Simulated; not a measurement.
# Simulated STM of H2CO on Ru(0001), hcp site, part 2 of 3

Aim: Tersoff-Hamann images and vacuum spectra of H2CO on Ru(0001), hcp site.

Plane-wave DFT, PBE-D3(BJ), built-in PAW (the session's first sound run).

So far, work function, upper face (eV): step 2 (relaxing the slab) 4.72.

**3. Band densities for the images**

This step: plane-wave DFT, PBE-D3(BJ), built-in PAW; Tersoff-Hamann images.

In the Tersoff-Hamann model the current follows the density of the states between the Fermi level and the bias, at the tip's place. That density is a faint tail, so the mesh is dense, empty bands are added and converged tightly, and narrow windows give the spectrum.

The input, input.yaml:

```yaml
crystal:
  lattice:
    - [8.1, 0.0, 0.0]
    - [4.05, 7.0148057707, 0.0]
    - [0.0, 0.0, 23.5768]
  atoms:
    - { symbol: Ru, position: [-1.7e-09, 0.0, 0.3605239049] }
    - { symbol: Ru, position: [3.3e-09, 0.33333333, 0.3605239049] }
    - { symbol: Ru, position: [-1.7e-09, 0.66666667, 0.3605239049] }
    - { symbol: Ru, position: [0.3333333333, 0.0, 0.3605239049] }
    - { symbol: Ru, position: [0.3333333333, 0.33333333, 0.3605239049] }
    - { symbol: Ru, position: [0.3333333283, 0.66666667, 0.3605239049] }
    - { symbol: Ru, position: [0.6666666683, 0.0, 0.3605239049] }
    - { symbol: Ru, position: [0.6666666683, 0.33333333, 0.3605239049] }
    - { symbol: Ru, position: [0.6666666683, 0.66666667, 0.3605239049] }
    - { symbol: Ru, position: [0.222505172, 0.2216563227, 0.447866265] }
    - { symbol: Ru, position: [0.2227921202, 0.5557256286, 0.4485617403] }
    - { symbol: Ru, position: [0.2218439963, 0.8883202876, 0.4476304485] }
    - { symbol: Ru, position: [0.5554563192, 0.2238202666, 0.4485533167] }
    - { symbol: Ru, position: [0.555298308, 0.5560700507, 0.4482092053] }
    - { symbol: Ru, position: [0.5565023828, 0.8883202876, 0.4476304485] }
    - { symbol: Ru, position: [0.8873900809, 0.2238202666, 0.4485533167] }
    - { symbol: Ru, position: [0.8881489179, 0.5557256286, 0.4485617403] }
    - { symbol: Ru, position: [0.8883287366, 0.8900091935, 0.4490024898] }
    - { symbol: Ru, position: [-0.0021938824, -0.0003178466, 0.5358687614] }
    - { symbol: Ru, position: [0.0018109715, 0.3363502281, 0.5371967449] }
    - { symbol: Ru, position: [-0.0037559829, 0.6741786324, 0.5354524817] }
    - { symbol: Ru, position: [0.334414685, -0.0021627032, 0.5369990395] }
    - { symbol: Ru, position: [0.3285054671, 0.3363502281, 0.5371967449] }
    - { symbol: Ru, position: [0.3341082072, 0.6674961622, 0.5360268853] }
    - { symbol: Ru, position: [0.6691783956, -0.0003178466, 0.5358687614] }
    - { symbol: Ru, position: [0.6655986921, 0.3354692825, 0.5363569464] }
    - { symbol: Ru, position: [0.6650622973, 0.6674961622, 0.5360268853] }
    - { symbol: O, position: [0.1775753878, 0.3115158912, 0.6092527339] }
    - { symbol: C, position: [0.2762946627, 0.1140773412, 0.6206064751] }
    - { symbol: H, position: [0.1850488526, 0.0718802063, 0.6436942606] }
    - { symbol: H, position: [0.4097376077, 0.0718802063, 0.6436942606] }
kpoints:
  mp_grid: { grid: [12, 12, 1] }
hamiltonian:
  xc: pbe
  dispersion: d3bj
scf:
  occupations: { method: fermi_dirac, width: 0.05 }
  convergence: { dr2_threshold: 1.0e-09 }
  n_extra_bands: 55
efield:
  axis: 3
  dipole_correction: true
  ramp_position: 0.97
  ramp_width: 0.06
output:
  band_densities:
    - { e_range: [-0.1, 0] }
    - { e_range: [-0.5, 0] }
    - { e_range: [-1.0, 0] }
    - { e_range: [0, 0.1] }
    - { e_range: [0, 0.5] }
    - { e_range: [0, 1.0] }
    - { e_range: [-2.0, -1.8] }
    - { e_range: [-1.8, -1.6] }
    - { e_range: [-1.6, -1.4] }
    - { e_range: [-1.4, -1.2] }
    - { e_range: [-1.2, -1.0] }
    - { e_range: [-1.0, -0.8] }
    - { e_range: [-0.8, -0.6] }
    - { e_range: [-0.6, -0.4] }
    - { e_range: [-0.4, -0.2] }
    - { e_range: [-0.2, 0.0] }
    - { e_range: [0.0, 0.2] }
    - { e_range: [0.2, 0.4] }
    - { e_range: [0.4, 0.6] }
    - { e_range: [0.6, 0.8] }
    - { e_range: [0.8, 1.0] }
    - { e_range: [1.0, 1.2] }
    - { e_range: [1.2, 1.4] }
    - { e_range: [1.4, 1.6] }
    - { e_range: [1.6, 1.8] }
    - { e_range: [1.8, 2.0] }
  band_residual_tolerance: 0.0001
  dos: { projected: true, e_range: [-5, 4] }
  write_potential: true
  write_density: true
  volumetric_format: npy
basis:
  ecutwfc: "600 eV"
```

Command:

```bash
dft run input.yaml --threads 4 --pin off --max-ram 12288MiB --backend cpu --events-out ev --progress --plain --runs-dir out
```

Numbers of over 12 decimals in the logs are rounded to 6 here.

The program printed:

```text
[...]
Crystal: 31 atoms, lattice volume = 1339.632 Å³
Basis set: ecut = 600 eV, 44651 PW (Γ)
Bands: 277, of which v1, the nominal top of the filled ones, is band 222 counted from 1 (221 counted from 0)
Symmetry: 2 space group operations
[...]
k-points: 43 of 144 (time reversal used)
[...]
SCF iter   1: F=—  HF=-159568.318789 eV  |F-HF|=—  |Δ(HF+E_count)|=         —  Δρ=9.59e-3  dr2=3.80e0  ethr=1.77e-3  p=0.120 e·Å  D=1.62e-2 V/Å  ΔV_dip=-0.38 eV  dr2_dipole=3.31e-1  V_vac-E_F(+/−)=4.24/4.63 eV  ⟨swp⟩=10.0  Hψ=46424  notcnv=0  defer=506
[...]
SCF iter  12: F=-159568.141759 eV  HF=-159568.141759 eV  |F-HF|=1.22e-9  |Δ(HF+E_count)|=   1.22e-9  Δρ=1.80e-7  dr2=7.54e-10  ethr=1.00e-12  p=0.084 e·Å  D=1.14e-2 V/Å  ΔV_dip=-0.27 eV  dr2_dipole=8.93e-12  V_vac-E_F(+/−)=4.73/4.99 eV  ⟨swp⟩=69.9  Hψ=65647  notcnv=0
SCF 1 converged in 12 iterations: F = -159568.141759 eV  dr2 = 7.54e-10
[...]
NSCF: frozen V_eff on 43 k-points
efield: sawtooth ramp at fractional position 0.9700 (kept from the solve that this one continues, or follows in the run), width 0.0600; the density the first Hamiltonian is built on has a dipole p = 0.084 e·Å; the dipole correction subtracts the counter field D = 1.14e-2 V/Å, which shifts the + side's vacuum level by -0.27 eV against the − side's; the planar-averaged density in the ramp window peaks in size at 1.1e-6 e/Å³
WARN: The input density's exchange-correlation potential varies sharply where the density is thin. Do not read a vacuum level from v_tot or v_xc, or from such a field of the output density. On a cell that repeats whose density bears no net charge and no dipole along the vacuum's axis use v_es (v_loc + v_h of the components); under efield.dipole_correction with no amplitude use v_es + v_field, which holds any external [...]
SCF converged after 12 iterations
the last check of whether an eigenvalue changes by more than its tolerance under the output density was not made (no_room)
Free energy (F): -159568.141759 eV
[...]
Internal energy: -159567.930542 eV  (E = F + TS)
E sigma→0 (E₀):  -159568.036151 eV
Entropy (-TS):   -0.211217 eV (-6.813 meV/atom)
Fermi energy:    3.154307 eV
Dipole field:    D = 0.011356 V/Å  (p = 0.084069 e·Å, saw-weighted, corrected)
Work function:   Φ+ = 4.7270 eV   Φ− = 4.9947 eV
[...]
--- Band table (eV; the first three rows and the last of 43) ---
  k-point 0: bands = [... 218 lower, 3.4412, 3.4436, 3.4618, 3.4712, 3.5297, 3.5369, 3.5641, 3.5730, ... 51 higher]
  k-point 1: bands = [... 218 lower, 3.1987, 3.3368, 3.3457, 3.4119, 3.4798, 3.5143, 3.5452, 3.5476, ... 51 higher]
  k-point 2: bands = [... 218 lower, 3.0712, 3.1513, 3.1563, 3.2376, 3.4648, 3.4883, 3.4897, 3.5105, ... 51 higher]
  k-point 42: bands = [... 218 lower, 2.7632, 2.7724, 2.7804, 2.9230, 3.1103, 3.1647, 3.2456, 3.3283, ... 51 higher]
--- Band densities, each state counted as filled ---
  window                                       electrons  max residual (eV)  cut levels
  e_range: [-0.1, 0]                            2.319444             1.8e-6           0
  e_range: [-0.5, 0]                           11.722222             1.8e-6           0
  e_range: [-1, 0]                             31.347222             1.8e-6           0
  e_range: [0, 0.1]                             2.708333             5.3e-6           0
  e_range: [0, 0.5]                            17.375000             3.5e-5           0
  e_range: [0, 1]                              39.486111             3.5e-5           0
  e_range: [-2, -1.8]                           9.819444             9.7e-7           0
  e_range: [-1.8, -1.6]                         7.847222             1.1e-6           0
  e_range: [-1.6, -1.4]                         6.791667             1.4e-6           0
  e_range: [-1.4, -1.2]                         6.541667             1.6e-6           0
  e_range: [-1.2, -1]                           7.486111             1.3e-6           0
  e_range: [-1, -0.8]                           8.625000             1.5e-6           0
  e_range: [-0.8, -0.6]                         8.055556             1.7e-6           0
  e_range: [-0.6, -0.4]                         4.958333             1.7e-6           0
  e_range: [-0.4, -0.2]                         5.111111             1.7e-6           0
  e_range: [-0.2, 0]                            4.597222             1.8e-6           0
  e_range: [0, 0.2]                             5.361111             5.3e-6           0
  e_range: [0.2, 0.4]                           6.472222             6.5e-6           0
  e_range: [0.4, 0.6]                          11.611111             3.5e-5           0
  e_range: [0.6, 0.8]                           7.638889             3.5e-5           0
  e_range: [0.8, 1]                             8.402778             3.5e-5           0
  e_range: [1, 1.2]                             8.750000             3.5e-5           0
  e_range: [1.2, 1.4]                           7.680556             3.5e-5           0
  e_range: [1.4, 1.6]                           7.972222             7.4e-6           0
  e_range: [1.6, 1.8]                           5.347222             6.8e-6           0
  e_range: [1.8, 2]                             3.083333             5.7e-6           0
```

It took 75 min on 4 threads of Arm Neoverse V2, shared host; peak memory 11 GiB; 4.8 h of CPU time.

In the SCF lines HF is the Harris–Foulkes energy and dr2 the Hartree energy of the density residual, in eV; the loop may stop once dr2 is under the threshold and the program's other checks hold. Hψ counts applications of the Hamiltonian.

Numbers from this step:

| Quantity | Value |
| --- | --- |
| energy at zero smearing | -159568.0362 eV |
| work function, upper face | 4.727 eV |
| work function, lower face | 4.995 eV |
| dipole along the normal | 0.08407 e·Å |
| decay constant at -0.1 V | 1.200 Å⁻¹ |
| decay constant at -0.5 V | 1.235 Å⁻¹ |
| decay constant at -1 V | 1.260 Å⁻¹ |
| decay constant at +0.1 V | 1.183 Å⁻¹ |
| decay constant at +0.5 V | 1.170 Å⁻¹ |
| decay constant at +1 V | 1.142 Å⁻¹ |
| step between the vacuum levels | -0.2677 eV |

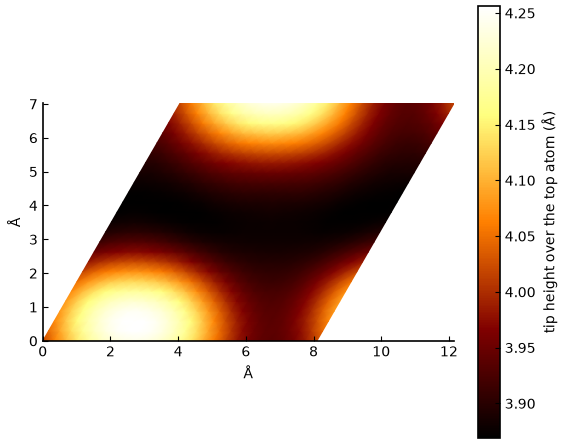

Tip height over the top atom over a1 and a2. Constant current at the density 3.051e-07 e/Å^3, sample bias +1 V. The cell is repeated, with its origin at the lower left corner.

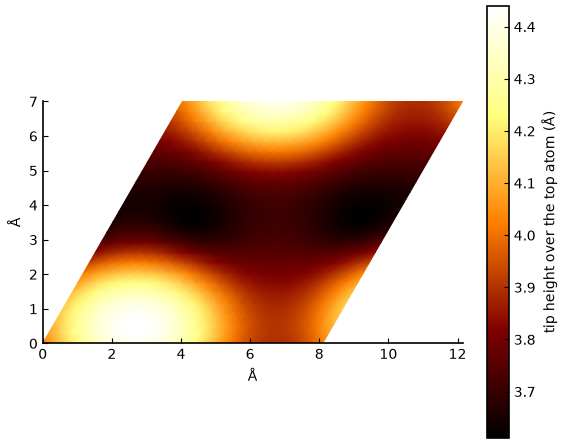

Tip height over the top atom over a1 and a2. Constant current at the density 1.198e-07 e/Å^3, sample bias -0.5 V. The cell is repeated, with its origin at the lower left corner.

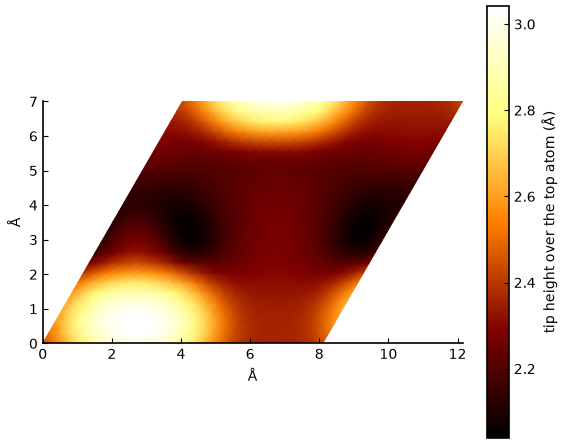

Tip height over the top atom over a1 and a2. Constant current at the density 9.250e-06 e/Å^3, sample bias -1 V. The cell is repeated, with its origin at the lower left corner.

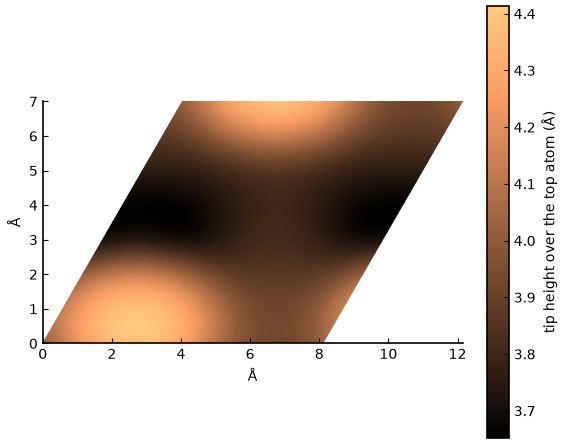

Tip height over the top atom over a1 and a2. Constant current at the density 2.031e-07 e/Å^3, sample bias -1 V. The cell is repeated, with its origin at the lower left corner.

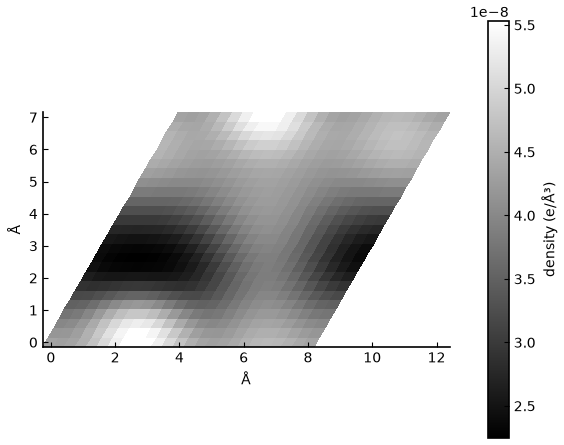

Density over a1 and a2. Constant height 4 Å over the top atom, sample bias +0.1 V. The cell is repeated, with its origin at the lower left corner.

Local density of states 4 A over the top atom against energy, zero at the Fermi level; values in e/(Å³ eV):

```tsv
energy (eV)	mean over the cell	over O (atom 28)	over C (atom 29)	over H (atom 30)	over Ru (atom 19)
-1.90	6.4e-8	7.3e-8	2.2e-7	2.4e-7	5.5e-8
-1.70	6.2e-8	6.5e-8	2.2e-7	2.5e-7	5.1e-8
-1.50	7.7e-8	7.8e-8	2.8e-7	3.2e-7	6.1e-8
-1.30	9.6e-8	1.0e-7	3.5e-7	4.0e-7	6.9e-8
-1.10	7.1e-8	7.3e-8	2.3e-7	2.6e-7	5.8e-8
-0.90	1.5e-7	8.6e-8	2.5e-7	3.0e-7	1.4e-7
-0.70	1.5e-7	9.9e-8	3.1e-7	3.7e-7	1.5e-7
-0.50	2.3e-7	1.2e-7	5.1e-7	6.8e-7	2.6e-7
-0.30	2.4e-7	2.1e-7	6.5e-7	7.7e-7	2.4e-7
-0.10	2.4e-7	1.8e-7	4.1e-7	4.7e-7	2.7e-7
-0.05	3.1e-7	1.8e-7	3.5e-7	4.4e-7	3.7e-7
0.05	3.9e-7	2.3e-7	3.3e-7	4.3e-7	4.3e-7
0.10	3.8e-7	2.5e-7	3.8e-7	4.6e-7	4.1e-7
0.30	2.8e-7	2.9e-7	3.7e-7	3.9e-7	2.8e-7
0.50	2.4e-7	2.0e-7	3.5e-7	4.3e-7	2.7e-7
0.70	2.6e-7	1.7e-7	4.1e-7	5.4e-7	2.9e-7
0.90	3.6e-7	4.8e-7	7.3e-7	7.3e-7	3.4e-7
1.10	4.1e-7	3.5e-7	5.3e-7	5.9e-7	4.6e-7
1.30	4.1e-7	6.5e-7	7.0e-7	5.3e-7	4.2e-7
1.50	8.2e-7	9.6e-7	1.3e-6	1.2e-6	8.5e-7
1.70	8.7e-7	1.1e-6	1.0e-6	9.5e-7	8.2e-7
1.90	2.0e-6	2.1e-6	2.2e-6	2.1e-6	2.0e-6
```

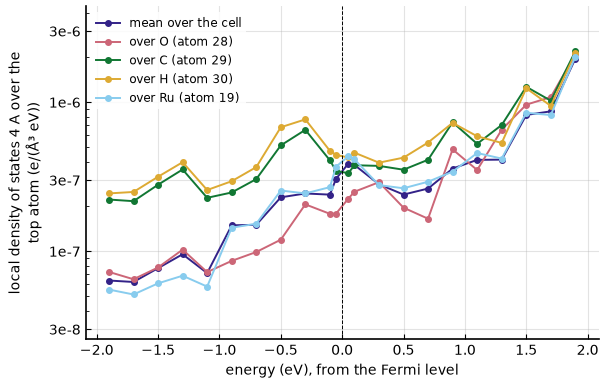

Local density of states 4 A over the top atom, plotted against energy.

States from -0.5 to 0 eV. Table of planar mean of the window's density by height over the top atom:

```tsv
height over the top atom (Å)	planar mean of the window's density (e/Å³)
1.50	6.1e-5
1.75	3.3e-5
2.00	1.8e-5
2.25	9.4e-6
2.50	5.0e-6
2.75	2.7e-6
3.00	1.4e-6
3.25	7.7e-7
3.50	4.1e-7
3.75	2.2e-7
4.00	1.2e-7
4.25	6.5e-8
4.50	3.5e-8
4.75	1.9e-8
5.00	1.0e-8
5.25	5.6e-9
5.50	3.1e-9
5.75	1.7e-9
6.00	9.3e-10
6.25	5.1e-10
6.50	2.9e-10
6.75	1.7e-10
```

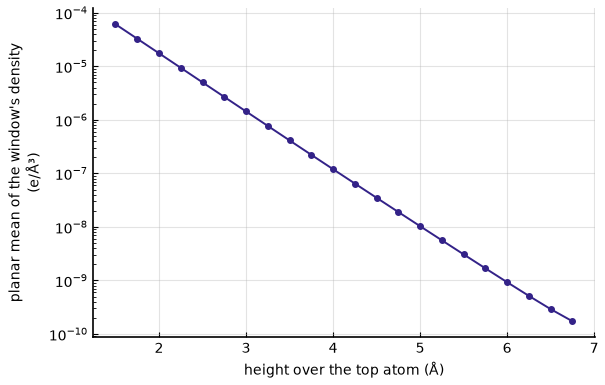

Planar mean of the window's density, plotted against height over the top atom.

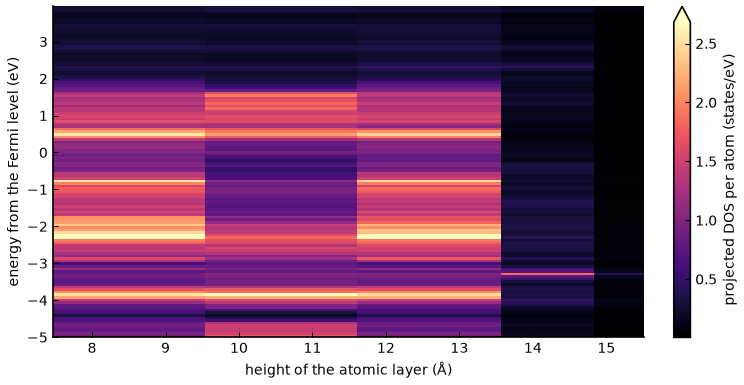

Projected DOS per atom over height of the atomic layer and energy from the Fermi level. Layers: Ru9 Ru9 Ru9 CO H2 from below.

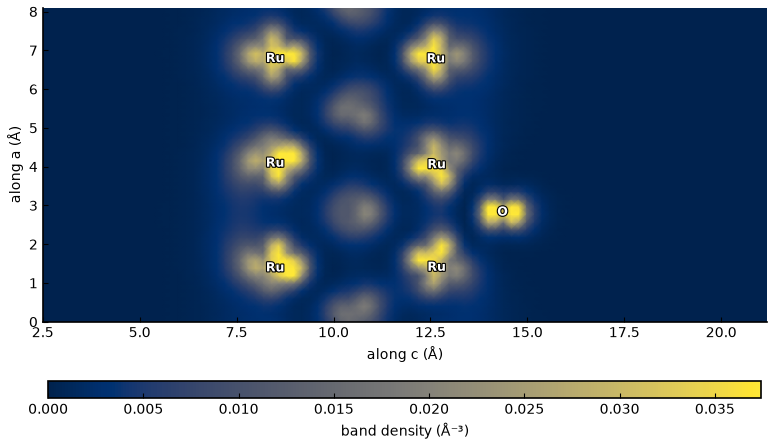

Band density in the ca plane at fractional y = 0.312, with atoms of Ru and O within 0.2 Å of it. The map starts off the cell's origin, so that atoms lie inside it. The far vacuum is left out of the map.

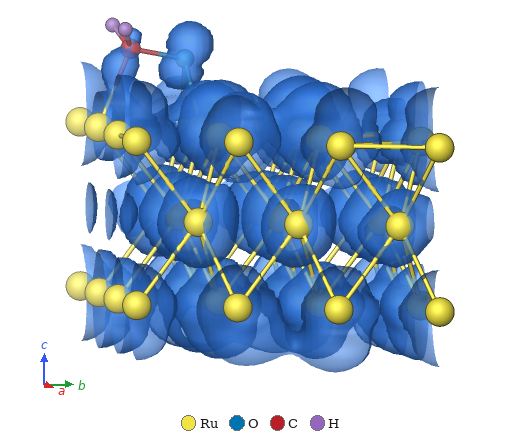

Surface of band density = 0.0041 Å⁻³, which holds about 70 % of the integral of its size. Bonds to atoms that aren't drawn are left out.

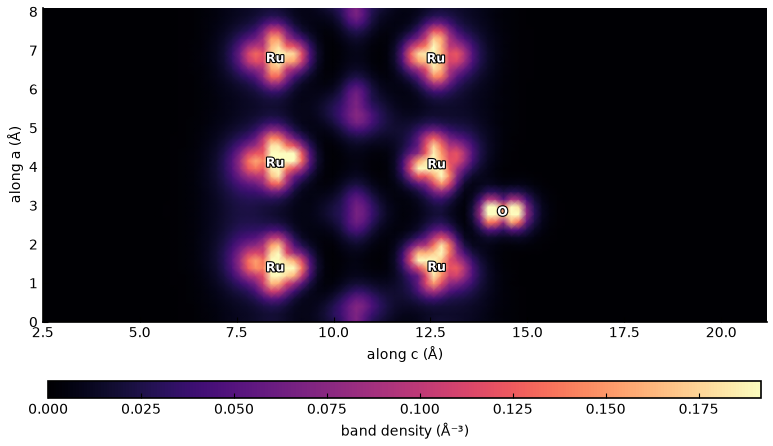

Band density in the ca plane at fractional y = 0.312, with atoms of Ru and O within 0.2 Å of it. The map starts off the cell's origin, so that atoms lie inside it. The far vacuum is left out of the map.

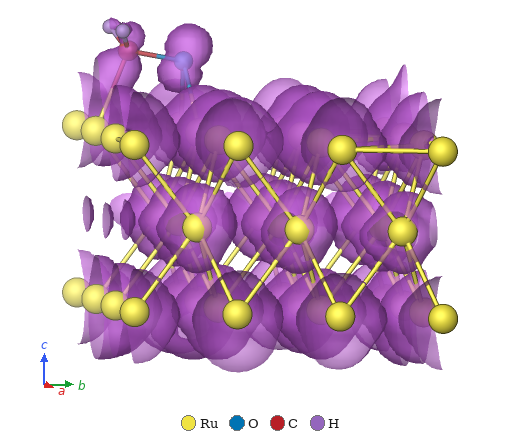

Surface of band density = 0.022 Å⁻³, which holds about 70 % of the integral of its size. Bonds to atoms that aren't drawn are left out.

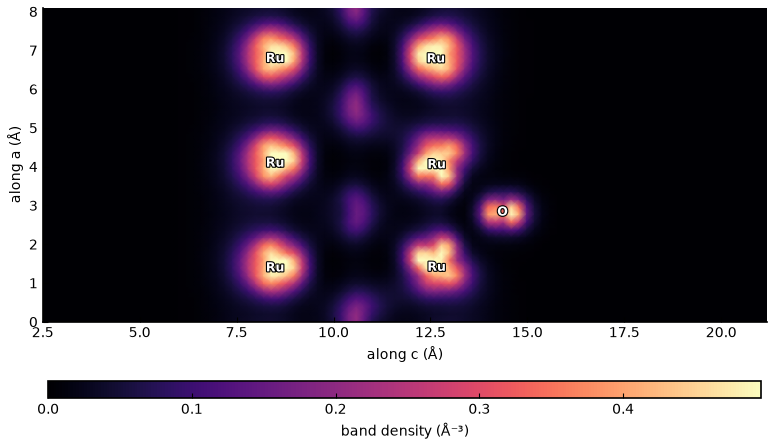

Band density in the ca plane at fractional y = 0.312, with atoms of Ru and O within 0.2 Å of it. The map starts off the cell's origin, so that atoms lie inside it. The far vacuum is left out of the map.

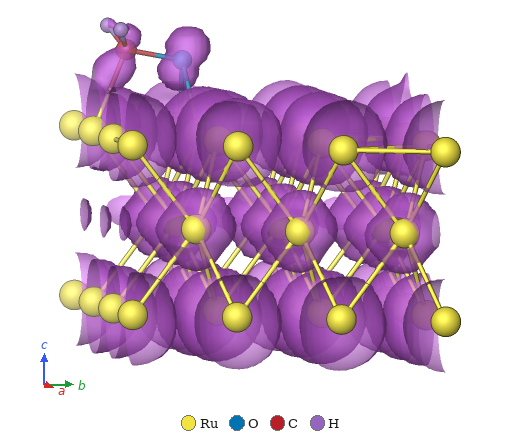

Surface of band density = 0.06 Å⁻³, which holds about 70 % of the integral of its size. Bonds to atoms that aren't drawn are left out.

By hand: a state at energy E under a flat barrier decays with κ = 0.512 √(barrier in eV) Å⁻¹. For the window at +0.1 V the mean barrier is 4.73 − (+0.05) = 4.68 eV, so κ = 1.11 Å⁻¹ for states at the zone centre; the fit gives 1.18 Å⁻¹. It is larger, as for states with momentum along the surface, which decay faster.

Over the biases and setpoints the corrugation runs from 0.27 to 1.1 Å.

(Part 2 of 3 ends here.)

[Logs are printed without paths, hosts, clocks, repeated set-up lines and the standing remarks that a program may print on its own settings, such as how far it seeks lower states.]

[Hosts, paths, dates, database ids (printed as entryN), source tags and the programs' standing remarks are cut or masked in the printed files.]
